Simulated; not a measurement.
# KMgF3 (001), MgF2 faces on Al(100): work function and capacitance, part 2 of 5

How does KMgF3 (001), MgF2 faces on Al(100) act as a gate dielectric or work-function layer?

Plane-wave DFT, r2SCAN-D4, built-in PAW (the session's first sound run).

So far, work function, upper face (eV): step 2 (the bare metal) 4.37.

### Step 3. Film on the metal, relaxed, 16 atoms, units 1

System of this step: 1 unit of KMgF3 (001), MgF2 faces on Al(100). The cell holds 16 atoms: 8 Al, 2 Mg, 5 F and 1 K. Its edges and angles: a = 3.990 Å, b = 3.990 Å, c = 30.138 Å, α = 90.0°, β = 90.0°, γ = 90.0°. Regions: metal, 8 atoms (8 Al); film, 8 atoms (2 Mg, 5 F and 1 K). Vacuum lies along c.

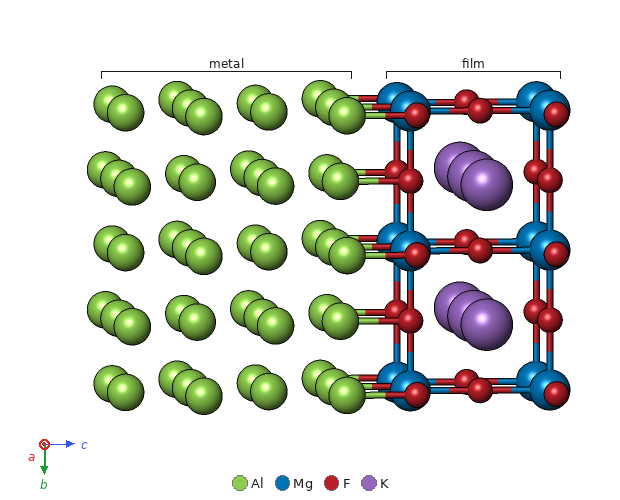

The cell of this step (aluminium green, magnesium blue, fluorine red, potassium purple). 2×2×1 cells are drawn. Some periodic images of atoms are drawn too.

The structure is relaxed first, because levels and dipoles at a surface follow the positions of the outer atoms.

input.yaml reads:

```yaml
crystal:
  lattice:
    - [3.99, 0.0, 0.0]
    - [0.0, 3.99, 0.0]
    - [0.0, 0.0, 30.1379734636]
  atoms:
    - { symbol: Al, position: [0.0, 0.5, 0.2986265819] }
    - { symbol: Al, position: [0.5, 0.0, 0.2986265819] }
    - { symbol: Al, position: [0.0, 0.0, 0.3666246671] }
    - { symbol: Al, position: [0.5, 0.5, 0.3666246671] }
    - { symbol: Al, position: [0.0, 0.5, 0.4346227523] }
    - { symbol: Al, position: [0.5, 0.0, 0.4346227523] }
    - { symbol: Al, position: [0.0, 0.0, 0.5026208375] }
    - { symbol: Al, position: [0.5, 0.5, 0.5026208375] }
    - { symbol: Mg, position: [0.5, 0.0, 0.5689823002] }
    - { symbol: F, position: [0.0, 0.0, 0.5689823002] }
    - { symbol: F, position: [0.5, 0.5, 0.5689823002] }
    - { symbol: K, position: [0.0, 0.5, 0.6351778591] }
    - { symbol: F, position: [0.5, 0.0, 0.6351778591] }
    - { symbol: Mg, position: [0.5, 0.0, 0.7013734181] }
    - { symbol: F, position: [0.0, 0.0, 0.7013734181] }
    - { symbol: F, position: [0.5, 0.5, 0.7013734181] }
kpoints:
  mp_grid: { grid: [8, 8, 1] }
hamiltonian:
  xc: r2scan
  dispersion: d4
scf:
  occupations: { method: fermi_dirac, width: 0.1 }
  convergence: { dr2_threshold: 1.0e-09 }
efield:
  axis: 3
  dipole_correction: true
  ramp_position: 0.97
  ramp_width: 0.06
relax:
  f_tol: 0.01
  max_steps: 90
  constraints: [{ sites: [0, 1, 2, 3] }]
output:
  write_potential: true
  write_density: true
  volumetric_format: npy
```

Run with:

```console
> dft run input.yaml --threads 4 --pin off --max-ram 12288MiB --backend cpu --events-out ev --progress --plain --runs-dir out
```

Numbers of over 12 decimals in the logs are rounded to 6 here.

The log of the run:

```text
[...]
Crystal: 16 atoms, lattice volume = 479.800 Å³
Basis set: ecut = 500 eV, 12181 PW (Γ), exchange–correlation on 120×120×900 points (64 copies of the dense FFT grid, shifted against one another)
Bands: 60, of which v1, the nominal top of the filled ones, is band 44 counted from 1 (43 counted from 0)
Symmetry: 8 space group operations
[...]
k-points: 15 of 64
[...]
SCF iter   1: F=—  HF=-13778.793977 eV  |F-HF|=—  |Δ(HF+E_count)|=         —  Δρ=4.25e-3  dr2=4.07e-1  dr2_τ=1.97e-1  ethr=1.77e-3  p=0.145 e·Å  D=5.46e-2 V/Å  ΔV_dip=-1.64 eV  dr2_dipole=2.39e-1  V_vac-E_F(+/−)=2.55/4.19 eV  ⟨swp⟩=9.8  Hψ=4741  notcnv=0  defer=30
[...]
SCF iter  18: F=-13778.984945 eV  HF=-13778.984945 eV  |F-HF|=4.49e-10  |Δ(HF+E_count)|=   3.30e-9  Δρ=2.25e-7  dr2=5.39e-10  dr2_τ=1.16e-11  ethr=1.14e-12  p=0.262 e·Å  D=9.87e-2 V/Å  ΔV_dip=-2.97 eV  dr2_dipole=2.55e-10  V_vac-E_F(+/−)=1.48/4.45 eV  ⟨swp⟩=7.1  Hψ=5510  notcnv=0
WARN: efield: at this solve's end the planar-averaged density reaches 1.30e-5 e/Å³ inside the ramp window [0.9368, 0.0632] (bound 1e-5 e/Å³); the window's nearer edge stands 7.10 Å from this solve's nearest atom along the axis. Its work functions, free energy, forces, stress, dipole, levels and responses can be off, and this figure does not tell by how much. A short vacuum, a low `basis.ecutwfc` or `basis.ecutrho_ratio` and negative occupations (`scf.occupations.method`) can put density there. See the manual's quickstart, § The vacuum guard
SCF 1 converged in 18 iterations: F = -13778.984945 eV  dr2 = 5.39e-10
[...]
relax step   1: F+E_penalty+E_count = -13778.98494532 eV  Δ(F+E_penalty+E_count) = +0.000e0 eV  max|allowed force component| = 1.538e0 eV/Å  Δτ_max = 0.0000 Å  (18 SCF iters, accepted)
[...]
SCF iter  13: F=-13779.181420 eV  HF=-13779.181420 eV  |F-HF|=4.87e-10  |Δ(HF+E_count)|=  6.80e-10  Δρ=1.32e-7  dr2=3.16e-10  dr2_τ=5.31e-12  ethr=1.14e-12  p=0.255 e·Å  D=9.63e-2 V/Å  ΔV_dip=-2.90 eV  dr2_dipole=1.63e-10  V_vac-E_F(+/−)=1.55/4.46 eV  ⟨swp⟩=8.1  Hψ=5062  notcnv=0
[...]
SCF 2 converged in 13 iterations: F = -13779.181420 eV  dr2 = 3.16e-10
relax step   2: F+E_penalty+E_count = -13779.18141995 eV  Δ(F+E_penalty+E_count) = -1.965e-1 eV  max|allowed force component| = 1.031e0 eV/Å  Δτ_max = 0.1424 Å  (13 SCF iters, accepted)
[...]
SCF iter  12: F=-13779.515794 eV  HF=-13779.515794 eV  |F-HF|=2.71e-9  |Δ(HF+E_count)|=   2.95e-9  Δρ=3.77e-7  dr2=7.47e-10  dr2_τ=6.80e-11  ethr=1.14e-12  p=0.294 e·Å  D=1.11e-1 V/Å  ΔV_dip=-3.34 eV  dr2_dipole=2.05e-10  V_vac-E_F(+/−)=1.10/4.45 eV  ⟨swp⟩=7.8  Hψ=5989  notcnv=0
SCF 3 converged in 12 iterations: F = -13779.515794 eV  dr2 = 7.47e-10
relax step   3: F+E_penalty+E_count = -13779.51579417 eV  Δ(F+E_penalty+E_count) = -3.344e-1 eV  max|allowed force component| = 6.950e-1 eV/Å  Δτ_max = 0.1812 Å  (12 SCF iters, accepted)
[...]
relax step   4: F+E_penalty+E_count = -13779.68373293 eV  Δ(F+E_penalty+E_count) = -1.679e-1 eV  max|allowed force component| = 4.745e-1 eV/Å  Δτ_max = 0.1943 Å  (12 SCF iters, accepted)
[...]
relax step   5: F+E_penalty+E_count = -13779.76156013 eV  Δ(F+E_penalty+E_count) = -7.783e-2 eV  max|allowed force component| = 2.280e-1 eV/Å  Δτ_max = 0.1935 Å  (11 SCF iters, accepted)
[...]
relax step   6: F+E_penalty+E_count = -13779.83983031 eV  Δ(F+E_penalty+E_count) = -7.827e-2 eV  max|allowed force component| = 7.245e-2 eV/Å  Δτ_max = 0.2000 Å  (11 SCF iters, accepted)
[...]
relax step   7: F+E_penalty+E_count = -13779.86378645 eV  Δ(F+E_penalty+E_count) = -2.396e-2 eV  max|allowed force component| = 5.639e-2 eV/Å  Δτ_max = 0.1949 Å  (11 SCF iters, accepted)
[...]
relax step   8: F+E_penalty+E_count = -13779.86705711 eV  Δ(F+E_penalty+E_count) = -3.271e-3 eV  max|allowed force component| = 5.033e-2 eV/Å  Δτ_max = 0.0953 Å  (11 SCF iters, accepted)
[...]
relax step   9: F+E_penalty+E_count = -13779.86734015 eV  Δ(F+E_penalty+E_count) = -2.830e-4 eV  max|allowed force component| = 1.341e-2 eV/Å  Δτ_max = 0.0218 Å  (9 SCF iters, accepted)
SCF iter   1: F=—  HF=-13779.867099 eV  |F-HF|=—  |Δ(HF+E_count)|=         —  Δρ=1.19e-4  dr2=6.89e-5  dr2_τ=2.09e-3  ethr=7.41e-7  p=0.060 e·Å  D=2.27e-2 V/Å  ΔV_dip=-0.68 eV  dr2_dipole=1.77e-6  V_vac-E_F(+/−)=3.71/4.39 eV  ⟨swp⟩=2.4  Hψ=1959  notcnv=0  defer=60
[...]
SCF iter   7: F=-13779.867361 eV  HF=-13779.867361 eV  |F-HF|=3.17e-10  |Δ(HF+E_count)|=   1.02e-9  Δρ=3.25e-7  dr2=4.15e-10  dr2_τ=3.01e-11  ethr=1.14e-12  p=0.060 e·Å  D=2.25e-2 V/Å  ΔV_dip=-0.68 eV  dr2_dipole=2.11e-13  V_vac-E_F(+/−)=3.71/4.39 eV  ⟨swp⟩=8.0  Hψ=4992  notcnv=0
SCF 10 converged in 7 iterations: F = -13779.867361 eV  dr2 = 4.15e-10
relax step  10: F+E_penalty+E_count = -13779.86736082 eV  Δ(F+E_penalty+E_count) = -2.067e-5 eV  max|allowed force component| = 2.844e-3 eV/Å  Δτ_max = 0.0035 Å  (7 SCF iters, accepted)
NSCF: frozen V_eff on 15 k-points
[...]
SCF iter   4: F=-13779.867361 eV  HF=-13779.867361 eV  |F-HF|=1.05e-9  |Δ(HF+E_count)|=  3.46e-11  Δρ=1.09e-7  dr2=7.48e-10  dr2_τ=2.03e-12  ethr=1.00e-12  p=0.060 e·Å  D=2.25e-2 V/Å  ΔV_dip=-0.68 eV  dr2_dipole=2.47e-10  V_vac-E_F(+/−)=3.71/4.39 eV  ⟨swp⟩=6.5  Hψ=4756  notcnv=0
SCF 11 converged in 4 iterations: F = -13779.867361 eV  dr2 = 7.48e-10
[...]
SCF converged after 4 iterations
an eigenvalue changed by more than its tolerance at an iteration that met the thresholds in force, so the SCF went on 2 times, its first undamped step at iteration 3: the last check found none over its tolerance
Free energy (F): -13779.867361 eV
[...]
Internal energy: -13779.776744 eV  (E = F + TS)
E sigma→0 (E₀):  -13779.822053 eV
Entropy (-TS):   -0.090617 eV (-5.664 meV/atom)
Fermi energy:    1.366354 eV
Dipole field:    D = 0.022530 V/Å  (p = 0.059739 e·Å, saw-weighted, corrected)
Work function:   Φ+ = 3.7099 eV   Φ− = 4.3889 eV
[...]
--- Forces (eV/Å), atoms counted from 1 ---
  atom   1  Al    -0.00000000     0.00000000     0.10311048
  atom   2  Al    -0.00000000     0.00000000     0.08867720
  atom   3  Al    -0.00000000     0.00000000    -0.09439102
  atom   4  Al     0.00000000     0.00000000    -0.09439102
  atom   5  Al    -0.00000000     0.00000000    -0.00040095
  atom   6  Al    -0.00000000     0.00000000    -0.00023158
  atom   7  Al     0.00000000     0.00000000    -0.00077853
  atom   8  Al    -0.00000000     0.00000000    -0.00077853
  atom   9  Mg    -0.00000000     0.00000000    -0.00285128
  atom  10  F      0.00000000     0.00000000     0.00114392
  atom  11  F      0.00000000     0.00000000     0.00114392
  atom  12  K     -0.00000000     0.00000000    -0.00081764
  atom  13  F      0.00000000     0.00000000     0.00103894
  atom  14  Mg    -0.00000000     0.00000000     0.00084429
  atom  15  F     -0.00000000     0.00000000    -0.00037770
  atom  16  F     -0.00000000     0.00000000    -0.00037770
  max |Σ_I F_I| component: 5.63e-4 eV/Å
--- Band table (eV; the first three rows and the last of 15) ---
  k-point 0: bands = [... 40 lower, 0.1226, 0.3249, 0.3471, 1.8555, 1.9437, 2.2103, 2.2103, 2.9728, ... 12 higher]
  k-point 1: bands = [... 40 lower, 0.2639, 0.5201, 0.7581, 1.9164, 2.3513, 2.3735, 3.1009, 3.4629, ... 12 higher]
  k-point 2: bands = [... 40 lower, -0.1999, 0.6883, 0.8721, 2.1287, 2.5183, 2.7744, 3.4771, 3.8355, ... 12 higher]
  k-point 14: bands = [... 40 lower, -1.6222, -1.5642, -1.5022, -1.5022, 1.2592, 1.4507, 1.5211, 1.5211, ... 12 higher]
--- Relaxed structure (10 steps of the walk, 10 accepted, 0 SCFs on fresh bases) ---
  F+E_penalty+E_count = -13779.86736082 eV   max|allowed force component| = 2.844e-3 eV/Å
  atoms:
    - { symbol: Al, position: [0.0, 0.5, 0.2986265819] }
    - { symbol: Al, position: [0.5, 0.0, 0.2986265819] }
    - { symbol: Al, position: [0.0, 0.0, 0.3666246671] }
    - { symbol: Al, position: [0.5, 0.5, 0.3666246671] }
    - { symbol: Al, position: [0, 0.5, 0.433424] }
    - { symbol: Al, position: [0.5, 0.0, 0.432919] }
    - { symbol: Al, position: [0, 0.0, 0.500260] }
    - { symbol: Al, position: [0.5, 0.5, 0.500260] }
    - { symbol: Mg, position: [0.5, 0.0, 0.599045] }
    - { symbol: F, position: [0, 0.0, 0.597712] }
    - { symbol: F, position: [0.5, 0.5, 0.597712] }
    - { symbol: K, position: [0, 0.5, 0.664615] }
    - { symbol: F, position: [0.5, 0.0, 0.663765] }
    - { symbol: Mg, position: [0.5, 0.0, 0.728021] }
    - { symbol: F, position: [0, 0.0, 0.731340] }
    - { symbol: F, position: [0.5, 0.5, 0.731340] }
```

It took 5 min on 4 threads of Arm Neoverse V1, shared host; peak memory 2 GiB; 20 min of CPU time.

The steps of the relaxation:

```
step  energy less that of the first step (eV)  largest force component (eV/Å)
   1                                   0.0000                          1.5380
   2                                  -0.1965                          1.0310
   3                                  -0.5308                          0.6950
   4                                  -0.6988                          0.4745
   5                                  -0.7766                          0.2280
   6                                  -0.8549                          0.0725
   7                                  -0.8788                          0.0564
   8                                  -0.8821                          0.0503
   9                                  -0.8824                          0.0134
  10                                  -0.8824                          0.0028
```

The run keeps the 8 symmetry operations that it works with, so distortions that break them were not tested.

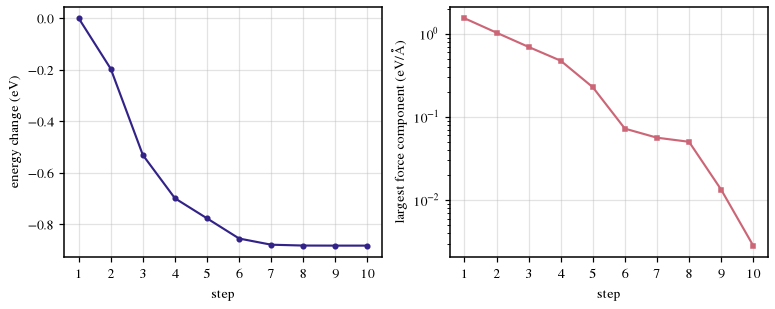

Energy and largest force along the relaxation.

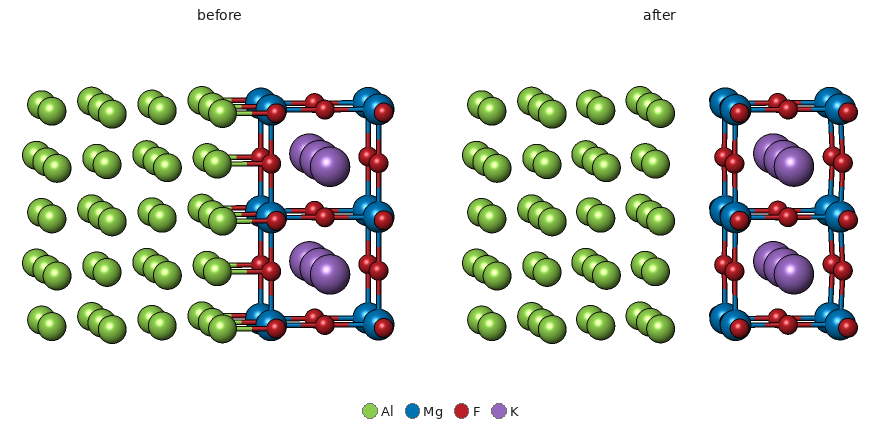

Before and after, at one scale.

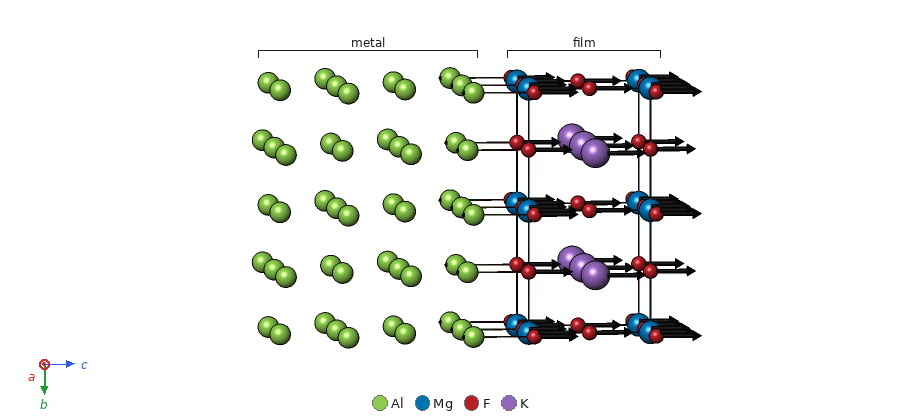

Displacements in the relaxation, exaggerated; the longest in the cell stands for 0.91 Å. 2×2×1 cells are drawn. Some periodic images of atoms are drawn too.

The atoms that moved most (Å):

| atom | dx | dy | dz | length |
| --- | --- | --- | --- | --- |
| Mg9 | 0.000 | 0.000 | 0.906 | 0.906 |
| F16 | 0.000 | 0.000 | 0.903 | 0.903 |
| F15 | 0.000 | 0.000 | 0.903 | 0.903 |
| K12 | 0.000 | 0.000 | 0.887 | 0.887 |
| F10 | 0.000 | 0.000 | 0.866 | 0.866 |
| F11 | 0.000 | 0.000 | 0.866 | 0.866 |
| F13 | 0.000 | 0.000 | 0.862 | 0.862 |
| Mg14 | 0.000 | 0.000 | 0.803 | 0.803 |

Final coordinates:

```cif
data_structure
_symmetry_space_group_name_H-M 'P 1'
_symmetry_Int_Tables_number 1
_cell_length_a 3.9900
_cell_length_b 3.9900
_cell_length_c 30.1380
_cell_angle_alpha 90.000
_cell_angle_beta 90.000
_cell_angle_gamma 90.000
_cell_volume 479.80
loop_
_atom_site_label
_atom_site_type_symbol
_atom_site_fract_x
_atom_site_fract_y
_atom_site_fract_z
_atom_site_occupancy
Al1 Al 0.00000 0.50000 0.29863 1
Al2 Al 0.50000 0.00000 0.29863 1
Al3 Al 0.00000 0.00000 0.36662 1
Al4 Al 0.50000 0.50000 0.36662 1
Al5 Al 0.00000 0.50000 0.43342 1
Al6 Al 0.50000 0.00000 0.43292 1
Al7 Al 0.00000 0.00000 0.50026 1
Al8 Al 0.50000 0.50000 0.50026 1
Mg9 Mg 0.50000 0.00000 0.59904 1
F10 F 0.00000 0.00000 0.59771 1
F11 F 0.50000 0.50000 0.59771 1
K12 K 0.00000 0.50000 0.66461 1
F13 F 0.50000 0.00000 0.66377 1
Mg14 Mg 0.50000 0.00000 0.72802 1
F15 F 0.00000 0.00000 0.73134 1
F16 F 0.50000 0.50000 0.73134 1
```

Numbers from this step:

- energy at zero smearing: -13779.8221 eV
- work function, upper face: 3.710 eV
- work function, lower face: 4.389 eV
- dipole along the normal: 0.05974 e·Å
- step between the vacuum levels: -0.6790 eV

Running mean over 2.049 and then 3.99 Å of the planar mean; the ramp of the sawtooth is left out. Table of electron's electrostatic potential energy less the Fermi level by z:

| z (Å) | electron's electrostatic potential energy less the Fermi level (eV) |
| --- | --- |
| 4 | 4.38 |
| 6 | 3.65 |
| 8 | -0.364 |
| 10 | -4.20 |
| 12 | -4.79 |
| 14 | -4.37 |
| 16 | -2.67 |
| 18 | -2.56 |
| 20 | -3.71 |
| 22 | -1.85 |
| 24 | 1.86 |
| 26 | 3.70 |

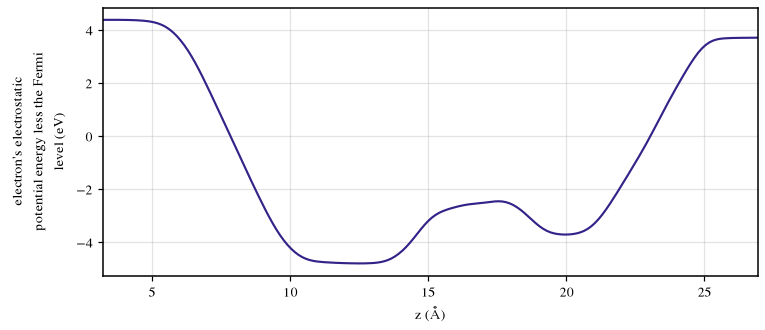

Electron's electrostatic potential energy less the Fermi level, plotted against z.

The relaxation took 10 steps and lowered the energy by 0.88 eV; the largest force on the free atoms ends at 0.0028 eV/Å.

The work function is now 3.71 eV, -0.66 eV from the bare metal.

### Step 4. Single point, 16 atoms, units 1, field 0.1 V/Å

A sawtooth potential applies the field, turning back in the middle of the vacuum. With the dipole correction the typed value is the field outside the slab. The induced dipole is small, so the SCF threshold is tight.

input.yaml reads:

```yaml
crystal:
  lattice:
    - [3.99, 0.0, 0.0]
    - [0.0, 3.99, 0.0]
    - [0.0, 0.0, 30.1379734636]
  atoms:
    - { symbol: Al, position: [0.0, 0.5, 0.2986265819] }
    - { symbol: Al, position: [0.5, 0.0, 0.2986265819] }
    - { symbol: Al, position: [0.0, 0.0, 0.3666246671] }
    - { symbol: Al, position: [0.5, 0.5, 0.3666246671] }
    - { symbol: Al, position: [0.0, 0.5, 0.4334235975] }
    - { symbol: Al, position: [0.5, 0.0, 0.4329192415] }
    - { symbol: Al, position: [0.0, 0.0, 0.5002595314] }
    - { symbol: Al, position: [0.5, 0.5, 0.5002595314] }
    - { symbol: Mg, position: [0.5, 0.0, 0.5990446494] }
    - { symbol: F, position: [0.0, 0.0, 0.5977124828] }
    - { symbol: F, position: [0.5, 0.5, 0.5977124828] }
    - { symbol: K, position: [0.0, 0.5, 0.6646146702] }
    - { symbol: F, position: [0.5, 0.0, 0.6637654339] }
    - { symbol: Mg, position: [0.5, 0.0, 0.7280210598] }
    - { symbol: F, position: [0.0, 0.0, 0.731339549] }
    - { symbol: F, position: [0.5, 0.5, 0.731339549] }
kpoints:
  mp_grid: { grid: [8, 8, 1] }
hamiltonian:
  xc: r2scan
  dispersion: d4
scf:
  occupations: { method: fermi_dirac, width: 0.1 }
  convergence: { dr2_threshold: 1.0e-10 }
efield:
  axis: 3
  dipole_correction: true
  ramp_position: 0.97
  ramp_width: 0.06
  amplitude: 0.1
output:
  write_potential: true
  write_density: true
  volumetric_format: npy
```

The log of the run:

```text
[...]
Crystal: 16 atoms, lattice volume = 479.800 Å³
Basis set: ecut = 500 eV, 12181 PW (Γ), exchange–correlation on 120×120×900 points (64 copies of the dense FFT grid, shifted against one another)
Bands: 60, of which v1, the nominal top of the filled ones, is band 44 counted from 1 (43 counted from 0)
Symmetry: 8 space group operations
[...]
k-points: 15 of 64
[...]
SCF iter   1: F=—  HF=-13779.791270 eV  |F-HF|=—  |Δ(HF+E_count)|=         —  Δρ=5.54e-3  dr2=3.20e0  dr2_τ=1.87e-1  ethr=1.77e-3  p=0.026 e·Å  D=9.82e-3 V/Å  ΔV_dip=-0.30 eV  dr2_dipole=1.28e0  V_vac-E_F(+/−)=5.56/3.09 eV  ⟨swp⟩=9.1  Hψ=4698  notcnv=0  defer=28
[...]
SCF iter  14: F=-13779.878869 eV  HF=-13779.878869 eV  |F-HF|=1.95e-10  |Δ(HF+E_count)|=  1.36e-10  Δρ=1.30e-8  dr2=7.72e-13  dr2_τ=2.89e-14  ethr=1.00e-12  p=0.170 e·Å  D=6.43e-2 V/Å  ΔV_dip=-1.94 eV  dr2_dipole=7.35e-16  V_vac-E_F(+/−)=4.58/3.75 eV  ⟨swp⟩=4.1  Hψ=2155  notcnv=0
SCF 1 converged in 14 iterations: F = -13779.878869 eV  dr2 = 7.72e-13
[...]
SCF converged after 14 iterations
[...]
Free energy (F): -13779.878869 eV
[...]
Internal energy: -13779.788230 eV  (E = F + TS)
E sigma→0 (E₀):  -13779.833549 eV
Entropy (-TS):   -0.090639 eV (-5.665 meV/atom)
Fermi energy:    1.262242 eV
Dipole field:    D = 0.064297 V/Å  (p = 0.170486 e·Å, saw-weighted, corrected)
Work function:   not extracted (applied field tilts the vacuum); planar V_es + V_field profile in the machine report
[...]
--- Band table (eV; the first three rows and the last of 15) ---
  k-point 0: bands = [... 40 lower, 0.0184, 0.2209, 0.2428, 1.7518, 1.8391, 2.1063, 2.1063, 2.8603, ... 12 higher]
  k-point 1: bands = [... 40 lower, 0.1598, 0.4160, 0.6540, 1.8122, 2.2473, 2.2694, 2.9883, 3.3584, ... 12 higher]
  k-point 2: bands = [... 40 lower, -0.3026, 0.5841, 0.7680, 2.0245, 2.4145, 2.6703, 3.3641, 3.7313, ... 12 higher]
  k-point 14: bands = [... 40 lower, -1.7268, -1.6691, -1.6034, -1.6034, 1.1545, 1.3433, 1.4200, 1.4200, ... 12 higher]
```

It took 43 s on 4 threads; peak memory 2 GiB; 2.8 min of CPU time.

Numbers from this step:

```yaml
energy_at_zero_smearing: -13779.8335 eV
dipole_along_the_normal: 0.1705 e·Å
```

The dipole is 0.170 e·Å.

[end of part 2 of 5]

[Logs are printed without paths, hosts, clocks, repeated set-up lines and the standing remarks that a program may print on its own settings, such as how far it seeks lower states.]

[Hosts, paths, dates, database ids (printed as entryN), source tags and the programs' standing remarks are cut or masked in the printed files.]

[Maps of the electrostatic potential energy from the program leave out the sawtooth potential of an applied field or a dipole correction, so their vacuum need not be flat; planar profiles and work functions include it.]
